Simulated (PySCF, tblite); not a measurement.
# C5H6Br2Si: geometry, infrared bands and NMR shifts

Wanted: the infrared bands and NMR shifts of C5H6Br2Si (`C=C[Si@@H](Br)C#CCBr`), by calculation.

Programs: tblite 0.8.0 and PySCF 2.14.0, with density-fitted response routines of our own. Each step states its level of theory. These are calculated values for one molecule in the gas phase, unless marked as measured. Atoms count from 0, in the outputs and in this text.

### Step 1. The starting structure

14 atoms, charge 0, multiplicity 1; geometry from: force field or distance geometry start.

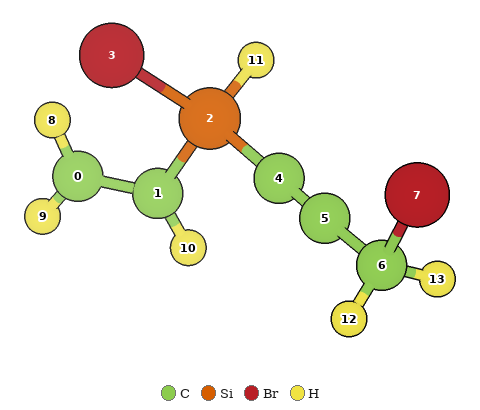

The starting geometry (carbon green, silicon orange, bromine red, hydrogen yellow), atoms numbered.

### Step 2. Optimising the geometry with GFN2-xTB

The job: settings as JSON, then the geometry in Å.

```
{"job": {"kind": "relax", "xc": "GFN2-xTB", "basis": "xTB"}, "charge": 0, "multiplicity": 1}
C      3.206500    -0.275700     0.078500
C      1.950000    -0.739200     0.301000
Si     0.850100     0.358000     1.275800
Br     1.555100     2.492500     0.971100
C     -0.829600     0.149400     0.579500
C     -1.941500     0.011200     0.112300
C     -3.306200    -0.150600    -0.427400
Br    -4.434000     1.301000     0.231100
H      3.426700     0.716200     0.487000
H      3.924300    -0.853400    -0.475200
H      1.648000    -1.721600    -0.059500
H      0.908500    -0.068500     2.688700
H     -3.245500    -0.131100    -1.504900
H     -3.713000    -1.088700    -0.000200
```

Started as:

```bash
$ OMP_NUM_THREADS=1 python probes_run.py task.json out
```

The driver reads the jobs from task.json and runs them one after another.

Standard output:

```text
step      E/eV     max force
  0    -641.74495    2.421
  1    -641.84003    1.823
  2    -641.88137    1.980
  3    -641.90596    1.323
  4    -641.93669    0.469
  5    -641.96511    0.519
  6    -641.98555    0.697
  7    -642.00472    0.543
  8    -642.01896    0.302
  9    -642.03048    0.333
 10    -642.03745    0.245
 11    -642.04220    0.184
 12    -642.04626    0.178
 13    -642.05043    0.186
 14    -642.05440    0.199
 15    -642.05737    0.138
 16    -642.05913    0.129
 17    -642.06029    0.117
 18    -642.06130    0.086
 19    -642.06211    0.078
 20    -642.06261    0.055
 21    -642.06294    0.050
 22    -642.06327    0.056
 23    -642.06362    0.060
 24    -642.06389    0.035
 25    -642.06404    0.025
 26    -642.06412    0.023
 27    -642.06421    0.024
 28    -642.06432    0.028
 29    -642.06444    0.028
 30    -642.06455    0.030
 31    -642.06467    0.025
 32    -642.06479    0.025
 33    -642.06489    0.024
 34    -642.06500    0.026
 35    -642.06511    0.038
 36    -642.06527    0.048
 37    -642.06544    0.040
 38    -642.06560    0.031
 39    -642.06574    0.037
 40    -642.06593    0.053
 41    -642.06624    0.076
 42    -642.06667    0.078
 43    -642.06707    0.051
 44    -642.06733    0.041
 45    -642.06754    0.044
 46    -642.06780    0.072
 47    -642.06817    0.080
 48    -642.06856    0.057
 49    -642.06894    0.050
 50    -642.06938    0.048
 51    -642.07003    0.098
 52    -642.07088    0.121
 53    -642.07151    0.106
 54    -642.07113    0.169
 55    -642.07249    0.056
 56    -642.07283    0.049
 57    -642.07432    0.096
 58    -642.07493    0.064
 59    -642.07542    0.059
 60    -642.07569    0.048
 61    -642.07588    0.045
 62    -642.07626    0.056
 63    -642.07653    0.040
 64    -642.07668    0.034
 65    -642.07678    0.031
 66    -642.07691    0.045
 67    -642.07710    0.054
 68    -642.07734    0.050
 69    -642.07753    0.052
 70    -642.07764    0.030
 71    -642.07776    0.037
 72    -642.07788    0.039
 73    -642.07805    0.049
 74    -642.07817    0.037
 75    -642.07825    0.020
 76    -642.07831    0.023
 77    -642.07838    0.032
 78    -642.07847    0.037
 79    -642.07856    0.023
 80    -642.07862    0.022
 81    -642.07867    0.018
 82    -642.07871    0.017
 83    -642.07876    0.016
 84    -642.07881    0.019
 85    -642.07885    0.022
 86    -642.07890    0.021
 87    -642.07897    0.024
 88    -642.07910    0.034
 89    -642.07930    0.039
 90    -642.07958    0.051
 91    -642.07988    0.054
 92    -642.08018    0.050
 93    -642.08042    0.043
 94    -642.08074    0.041
 95    -642.08101    0.044
 96    -642.08122    0.040
 97    -642.08140    0.035
 98    -642.08153    0.039
 99    -642.08162    0.034
100    -642.08168    0.026
101    -642.08173    0.022
102    -642.08184    0.028
103    -642.08196    0.042
104    -642.08216    0.052
105    -642.08227    0.149
106    -642.08245    0.042
107    -642.08254    0.047
108    -642.08261    0.052
109    -642.08269    0.034
110    -642.08274    0.025
111    -642.08279    0.021
112    -642.08282    0.015
113    -642.08295    0.033
114    -642.08308    0.038
115    -642.08331    0.043
116    -642.08349    0.032
117    -642.08361    0.023
118    -642.08366    0.032
119    -642.08372    0.037
120    -642.08382    0.031
121    -642.08401    0.037
122    -642.08422    0.055
123    -642.08445    0.060
124    -642.08468    0.045
125    -642.08497    0.048
126    -642.08512    0.033
127    -642.08526    0.025
128    -642.08537    0.020
129    -642.08557    0.021
130    -642.08563    0.024
131    -642.08572    0.021
132    -642.08579    0.023
133    -642.08586    0.027
134    -642.08594    0.030
135    -642.08603    0.033
136    -642.08616    0.031
137    -642.08636    0.036
138    -642.08659    0.036
139    -642.08705    0.048
140    -642.08750    0.052
141    -642.08781    0.097
142    -642.08845    0.075
143    -642.08887    0.044
144    -642.08943    0.033
145    -642.09005    0.063
146    -642.09027    0.039
147    -642.09049    0.044
148    -642.09076    0.046
149    -642.09121    0.041
150    -642.09158    0.051
151    -642.09180    0.042
152    -642.09204    0.041
153    -642.09222    0.061
154    -642.09260    0.054
155    -642.09299    0.044
156    -642.09384    0.061
157    -642.09445    0.067
158    -642.09465    0.087
159    -642.09536    0.065
160    -642.09570    0.051
161    -642.09658    0.064
162    -642.09716    0.104
163    -642.09785    0.062
164    -642.09813    0.031
165    -642.09828    0.029
166    -642.09837    0.035
167    -642.09845    0.034
168    -642.09851    0.018
169    -642.09857    0.016
170    -642.09865    0.017
171    -642.09872    0.023
172    -642.09878    0.023
173    -642.09882    0.019
174    -642.09885    0.020
175    -642.09888    0.018
176    -642.09890    0.017
177    -642.09892    0.018
178    -642.09895    0.018
179    -642.09899    0.021
180    -642.09905    0.029
181    -642.09916    0.041
182    -642.09937    0.054
183    -642.09968    0.064
184    -642.10010    0.053
185    -642.10034    0.093
186    -642.10078    0.065
187    -642.10103    0.095
188    -642.10137    0.083
189    -642.10169    0.024
190    -642.10218    0.032
191    -642.10001    0.242
192    -642.10268    0.042
193    -642.10296    0.027
194    -642.09957    0.331
195    -642.10323    0.020
196    -642.10341    0.019
197    -642.10113    0.257
198    -642.10365    0.014
199    -642.10380    0.017
200    -642.10354    0.130
201    -642.10404    0.023
202    -642.10413    0.028
203    -642.10424    0.072
204    -642.10436    0.038
205    -642.10448    0.026
206    -642.10494    0.021
207    -642.10417    0.188
208    -642.10527    0.020
209    -642.10544    0.015
210    -642.10189    0.302
211    -642.10557    0.016
212    -642.10567    0.016
213    -642.10228    0.306
214    -642.10579    0.013
215    -642.10589    0.020
216    -642.10222    0.303
217    -642.10601    0.019
218    -642.10610    0.017
219    -642.10207    0.324
220    -642.10623    0.016
221    -642.10632    0.014
222    -642.10392    0.255
223    -642.10646    0.014
224    -642.10656    0.016
225    -642.10596    0.151
226    -642.10672    0.019
227    -642.10680    0.024
228    -642.10683    0.076
229    -642.10695    0.034
230    -642.10700    0.031
231    -642.10719    0.055
232    -642.10731    0.023
233    -642.10745    0.013
234    -642.10719    0.096
235    -642.10755    0.012
236    -642.10760    0.016
237    -642.10609    0.178
238    -642.10766    0.016
239    -642.10770    0.015
240    -642.10643    0.174
241    -642.10778    0.013
242    -642.10783    0.011
243    -642.10733    0.120
244    -642.10793    0.012
245    -642.10798    0.013
246    -642.10791    0.074
247    -642.10808    0.016
248    -642.10812    0.017
249    -642.10819    0.046
250    -642.10825    0.023
251    -642.10830    0.011
252    -642.10837    0.009
```

Relaxation path: (not every step is listed)

| step | energy from step 0 (eV) | largest force (eV/Å) |
| --- | --- | --- |
| 0 | 0.0000 | 2.4211 |
| 1 | -0.0951 | 1.8230 |
| 2 | -0.1364 | 1.9798 |
| 3 | -0.1610 | 1.3227 |
| 4 | -0.1917 | 0.4686 |
| 5 | -0.2202 | 0.5195 |
| 6 | -0.2406 | 0.6972 |
| 7 | -0.2598 | 0.5431 |
| 8 | -0.2740 | 0.3025 |
| 31 | -0.3197 | 0.0251 |
| 54 | -0.3262 | 0.1693 |
| 77 | -0.3334 | 0.0318 |
| 100 | -0.3367 | 0.0264 |
| 123 | -0.3395 | 0.0603 |
| 146 | -0.3453 | 0.0387 |
| 169 | -0.3536 | 0.0157 |
| 192 | -0.3577 | 0.0420 |
| 215 | -0.3609 | 0.0198 |
| 238 | -0.3627 | 0.0157 |
| 247 | -0.3631 | 0.0158 |
| 248 | -0.3632 | 0.0175 |
| 249 | -0.3632 | 0.0463 |
| 250 | -0.3633 | 0.0226 |
| 251 | -0.3633 | 0.0112 |
| 252 | -0.3634 | 0.0086 |

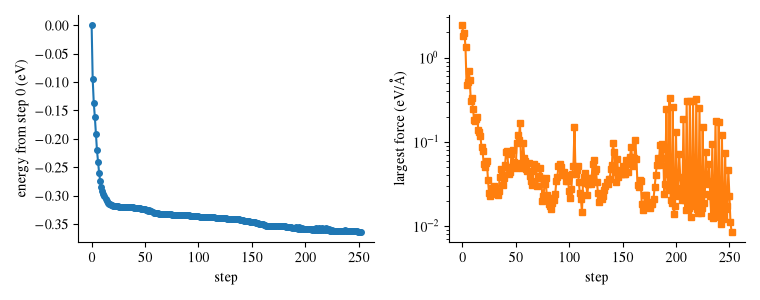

Energy and largest force along the relaxation.

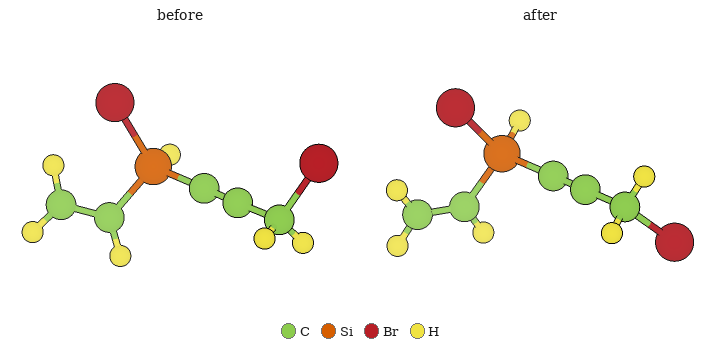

The geometry before (left) and after (right).

Distances of close pairs at the start and the end, largest changes first:

| bond | before (Å) | after (Å) | change (Å) |
| --- | --- | --- | --- |
| C1–Si2 | 1.834 | 1.876 | +0.042 |
| C5–C6 | 1.476 | 1.434 | -0.042 |
| C0–C1 | 1.358 | 1.324 | -0.034 |
| Si2–Br3 | 2.268 | 2.239 | -0.029 |
| C6–Br7 | 1.953 | 1.981 | +0.029 |
| Si2–H11 | 1.477 | 1.457 | -0.020 |
| C6–H13 | 1.108 | 1.091 | -0.018 |
| C0–H8 | 1.095 | 1.079 | -0.016 |

The final coordinates are the input of the step that follows.

### Step 3. Infrared spectrum with GFN2-xTB

The job: settings as JSON, then the geometry in Å.

```
{"job": {"kind": "ir", "xc": "GFN2-xTB", "basis": "xTB"}, "charge": 0, "multiplicity": 1}
C      3.069101    -0.669906     0.008186
C      1.981268    -0.790889     0.752833
Si     0.869186     0.624771     1.281351
Br     1.644311     2.524528     0.384562
C     -0.822305     0.406586     0.575504
C     -1.912607     0.315906     0.069817
C     -3.223622     0.154074    -0.489375
Br    -4.161783    -1.374729     0.351754
H      3.405680     0.284997    -0.365077
H      3.675003    -1.518995    -0.267436
H      1.689543    -1.774275     1.099893
H      0.809041     0.855268     2.718466
H     -3.846821     1.030492    -0.306543
H     -3.176674    -0.068300    -1.556075
```

Standard output:

```text
mode    cm-1     km/mol
  1       9.4      7.81
  2      37.9      6.35
  3      42.1      1.13
  4      70.0      0.12
  5      92.5      3.15
  6     116.7      3.60
  7     209.8     23.29
  8     246.4     26.83
  9     301.6      0.96
 10     343.0      5.41
 11     357.9     11.91
 12     400.1     14.15
 13     488.4     40.75
 14     572.0     10.31
 15     581.2     21.81
 16     633.5    117.19
 17     655.7    403.23
 18     743.3    166.02
 19     847.7      0.28
 20     927.7     10.24
 21    1008.9     17.93
 22    1021.8     12.61
 23    1102.5      3.08
 24    1102.9     27.15
 25    1192.9     60.63
 26    1272.8      7.40
 27    1388.7      3.21
 28    1421.5     15.60
 29    1667.1     19.43
 30    2309.9    254.48
 31    2312.9     94.24
 32    2973.0      0.22
 33    2975.7      1.72
 34    3039.7     32.84
 35    3082.5     22.71
 36    3103.1     48.74
```

The strongest bands and the atoms that carry them (share of the mass-weighted mode):

| cm⁻¹ | km/mol | atoms |
| --- | --- | --- |
| 488 | 40.8 | C1 27 %, H9 27 %, H8 16 % |
| 634 | 117.2 | H11 80 %, C1 10 % |
| 656 | 403.2 | H11 68 %, Si2 21 % |
| 743 | 166.0 | Si2 40 %, C1 31 % |
| 1193 | 60.6 | H12 39 %, H13 38 %, C6 20 % |
| 2310 | 254.5 | H11 73 %, C5 13 %, C4 11 % |
| 2313 | 94.2 | C5 40 %, C4 36 %, H11 23 % |
| 3103 | 48.7 | H8 52 %, H9 36 % |

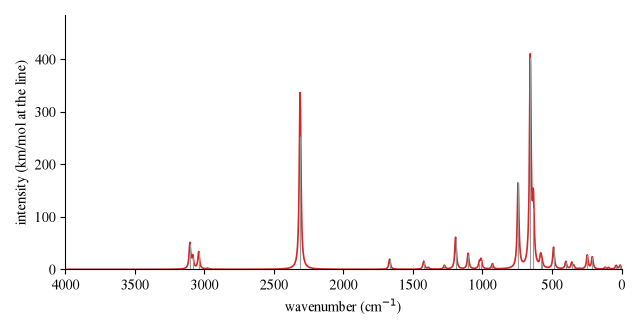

The infrared spectrum from these modes, unscaled. Lines are broadened to a width of 14 cm⁻¹ (Lorentzian).

### Step 4. Nuclear shieldings: PBE0/pcSseg-1

Settings changed since step 3:

```diff
@@ -1,2 +1,2 @@
-{"job": {"kind": "ir", "xc": "GFN2-xTB", "basis": "xTB"}, "charge": 0, "multiplicity": 1}
+{"job": {"kind": "nmr", "xc": "PBE0", "basis": "pcSseg-1"}, "charge": 0, "multiplicity": 1}
 C      3.069101    -0.669906     0.008186
```

Level: GIAO PBE0/pcSseg-1 NMR shielding, non-relativistic, gas phase.

Standard output:

```text
coarse grid: 61808 points
cycle   1  E = -5630.3123419605  dE = -1.554e+00  |g| = 1.044e+00  |ddm| = 4.022e+00
cycle   2  E = -5630.3020176882  dE =  1.032e-02  |g| = 6.765e-01  |ddm| = 1.128e+00
cycle   3  E = -5630.3503461696  dE = -4.833e-02  |g| = 3.529e-01  |ddm| = 7.706e-01
cycle   4  E = -5630.3770445218  dE = -2.670e-02  |g| = 1.390e-01  |ddm| = 3.344e-01
cycle   5  E = -5630.3816789823  dE = -4.634e-03  |g| = 1.994e-02  |ddm| = 1.193e-01
cycle   6  E = -5630.3817658355  dE = -8.685e-05  |g| = 4.947e-03  |ddm| = 1.903e-02
cycle   7  E = -5630.3817703924  dE = -4.557e-06  |g| = 2.145e-03  |ddm| = 6.032e-03
final grid: 126352 points
cycle   8  E = -5630.3817428433  dE =  2.356e-06  |g| = 3.691e-03  |ddm| = 5.547e-03
cycle   9  E = -5630.3817351887  dE =  7.655e-06  |g| = 6.526e-03  |ddm| = 8.397e-03
cycle  10  E = -5630.3817464604  dE = -1.127e-05  |g| = 3.182e-04  |ddm| = 5.282e-03
cycle  11  E = -5630.3817464844  dE = -2.393e-08  |g| = 9.633e-05  |ddm| = 3.414e-04
cycle  12  E = -5630.3817464866  dE = -2.228e-09  |g| = 1.848e-05  |ddm| = 8.172e-05
cycle  13  E = -5630.3817464867  dE = -6.912e-11  |g| = 2.573e-06  |ddm| = 1.679e-05
converged SCF energy = -5630.3817464867

GIAO shielding tensors (ppm)
atom      isotropic    diamagn.    paramagn.     s11        s22        s33       span
  0 C       39.316     252.554    -213.238    -86.167     31.067    173.049    259.217
  1 C       51.043     262.587    -211.544    -60.056     43.073    170.111    230.168
  2 Si     376.397     880.306    -503.909    320.866    386.793    421.533    100.667
  3 Br    2708.640    3126.266    -417.626   2530.933   2722.943   2872.045    341.111
  4 C       90.617     259.750    -169.133      8.712     20.154    242.986    234.275
  5 C       73.967     270.289    -196.322    -27.104    -13.337    262.342    289.446
  6 C      155.917     244.620     -88.703    134.381    155.171    178.199     43.818
  7 Br    2077.040    3121.793   -1044.753   1356.246   1821.278   3053.596   1697.350
  8 H       25.063      30.992      -5.929     21.577     22.737     30.875      9.298
  9 H       24.975      28.301      -3.326     22.387     24.271     28.268      5.881
 10 H       25.335      31.600      -6.265     23.938     24.437     27.631      3.693
 11 H       26.079      27.305      -1.225     22.041     24.148     32.050     10.008
 12 H       27.498      25.683       1.816     20.296     27.427     34.772     14.476
 13 H       27.541      27.880      -0.339     20.447     27.474     34.701     14.254
```

Wall time 57 s (1 thread of Arm Neoverse V2, shared host); peak memory 0.98 GiB.

The references, computed at this level on geometries of the same kind, shield at (ppm): ¹H TMS 31.72, ¹³C TMS 186.9, ²⁹Si TMS 349.2, ⁷⁹Br HBr 2622. Their shielding less the atom's gives the shift. The references are single molecules in the gas phase.

| atoms | environment | σ (ppm) | δ (ppm) | δ scaled to CDCl3 |
| --- | --- | --- | --- | --- |
| C0 | terminal =CH2 carbon | 39.3 | 147.6 | 142.2 |
| C1 | alkene CH | 51.0 | 135.9 | 130.7 |
| C5 | alkyne carbon | 74.0 | 113.0 | 108.3 |
| C4 | alkyne carbon | 90.6 | 96.3 | 92.1 |
| C6 | propargylic sp3 CH2 bonded to Br | 155.9 | 31.0 | 13.5 |
| H9 | hydrogen on a terminal =CH2 carbon | 24.98 | 6.74 | 6.46 |
| H8 | hydrogen on a terminal =CH2 carbon | 25.06 | 6.65 | 6.38 |
| H10 | hydrogen on an alkene CH | 25.34 | 6.38 | 6.12 |
| H11 | hydrogen on a silicon bonded to 2 C, Br | 26.08 | 5.64 | – |
| H12 | hydrogen on a propargylic sp3 CH2 bonded to Br | 27.50 | 4.22 | 4.08 |
| H13 | hydrogen on a propargylic sp3 CH2 bonded to Br | 27.54 | 4.18 | 4.04 |
| Si2 | silicon bonded to 2 C, Br, H | 376.4 | -27.2 | – |
| Br7 | bromine bonded to C | 2077 | 545 | – |
| Br3 | bromine bonded to Si | 2709 | -87 | – |

The scaled column applies a straight-line fit of computed shieldings to shifts measured in CDCl3, with any fitted terms for Cl, Br or S neighbours (root-mean-square error 0.16 ppm for H, 1.9 ppm for C).

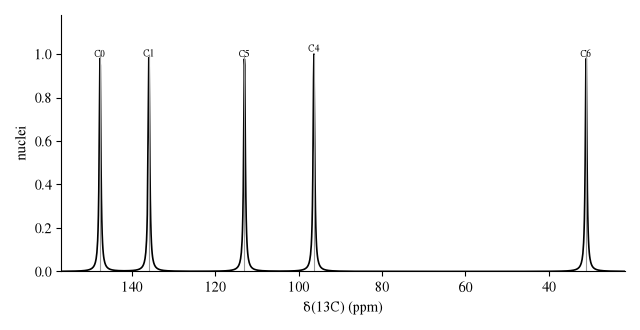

¹³C lines at the computed shifts, without couplings. Lines are broadened to a width of 0.47 ppm (Lorentzian).

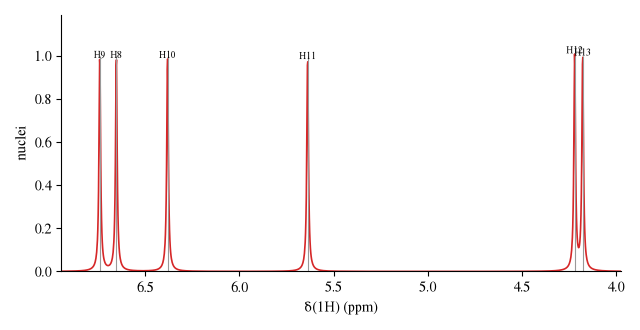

¹H lines at the computed shifts, without couplings. Lines are broadened to a width of 0.01 ppm (Lorentzian).

The run also stored atomic charges by several schemes (e):

| atoms | Mulliken | IAO | Hirshfeld | ESP fit |
| --- | --- | --- | --- | --- |
| C0 | -0.13 | -0.26 | -0.07 | -0.40 |
| C1 | -0.50 | -0.44 | -0.14 | -0.13 |
| Si2 | 0.93 | 0.89 | 0.37 | 0.21 |
| Br3 | -0.38 | -0.26 | -0.10 | -0.14 |
| C4 | -0.38 | -0.35 | -0.16 | -0.28 |
| C5 | 0.09 | 0.00 | -0.03 | 0.30 |
| C6 | -0.21 | -0.30 | -0.03 | -0.77 |
| Br7 | -0.15 | -0.05 | -0.05 | -0.02 |

ESP fit charges:

C0 -0.40; C1 -0.13; Si2 0.21; Br3 -0.14; C4 -0.28; C5 0.30; C6 -0.77; Br7 -0.02; H8 0.20; H9 0.18; H10 0.17; H11 0.02; H12 0.33; H13 0.33

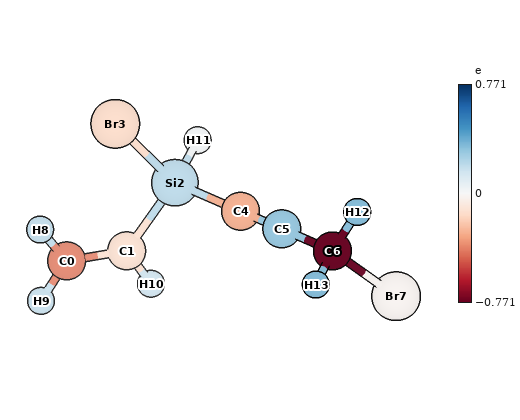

ESP fit charges, as colours on the atoms.

Mayer bond orders: C0–C1 2.00, C1–Si2 0.90, Si2–Br3 0.91, Si2–C4 0.97, C4–C5 2.47, C5–C6 1.06, C6–Br7 1.05.

Orbitals, density, ELF and potential are computed afterwards from the orbital file.

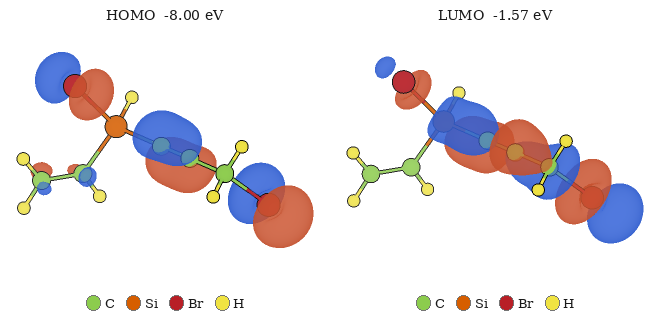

Frontier orbitals at PBE0/pcSseg-1; each surface holds 70 % of the orbital's density, blue and red mark the sign.

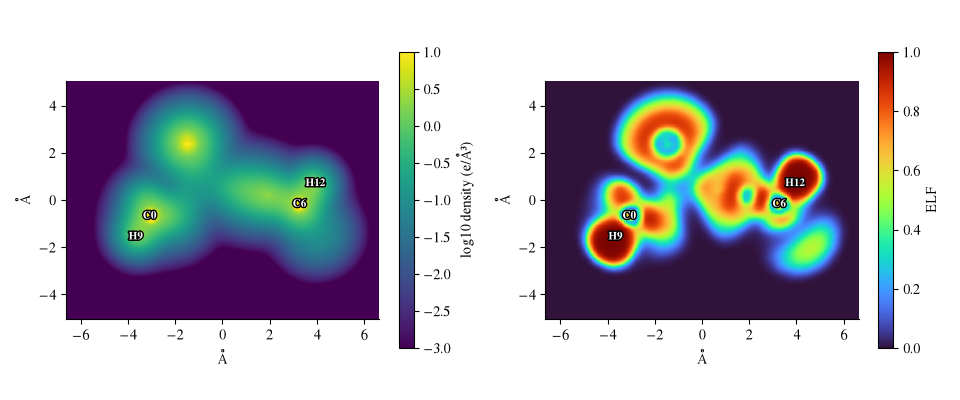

Density (left) and ELF (right) in a plane through or near 4 of the atoms.

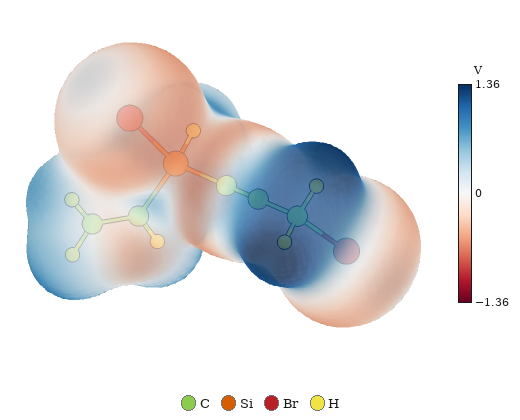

The potential that a unit positive charge feels on the 0.002 e/bohr³ surface, from -0.61 V near Br7 to 1.36 V near H13.

### Step 5. What came out

```
                                 quantity                                   value
strongest single infrared mode (GFN2-xTB)                    656 cm⁻¹, 403 km/mol
             zero-point energy (GFN2-xTB)                           55.3 kcal/mol
   ¹³C shifts against TMS (PBE0/pcSseg-1)     147.6, 135.9, 113.0, 96.3, 31.0 ppm
    ¹H shifts against TMS (PBE0/pcSseg-1)  6.74, 6.65, 6.38, 5.64, 4.22, 4.18 ppm
  ²⁹Si shifts against TMS (PBE0/pcSseg-1)                               -27.2 ppm
  ⁷⁹Br shifts against HBr (PBE0/pcSseg-1)                            545, -87 ppm
    surface potential, least and greatest                      -0.61 V and 1.36 V
```

In words: The optimisation took 252 steps and gained 0.363 eV; among the close pairs (by a distance rule), C1–Si2 changed most, from 1.834 to 1.876 Å. All 36 modes are real, so the xTB geometry is a minimum. The strongest single mode, at 656 cm⁻¹, moves mainly H11. GFN2-xTB is a fitted tight-binding method: band positions and strengths are rough. Its intensities can rank the bands wrongly. C6 stands next to heavy halogen, whose spin-orbit shielding this run leaves out, so the computed shift lies too far downfield, most of all for carbon beside Br or I. C0 (terminal =CH2 carbon) lies farthest downfield among carbon, at 147.6 ppm; the olefinic region. At PBE0/pcSseg-1: The largest span, 1697 ppm, is at Br7, where the paramagnetic term is -1045 ppm. By nearest atom (PBE0/pcSseg-1), the HOMO sits on Br7 36 %; C4, C5 about 20 % each and the LUMO on Br7 29 %; C4, C6 about 16 % each. Spin-orbit coupling is left out, which matters for shieldings and couplings at and beside the heavy atoms.
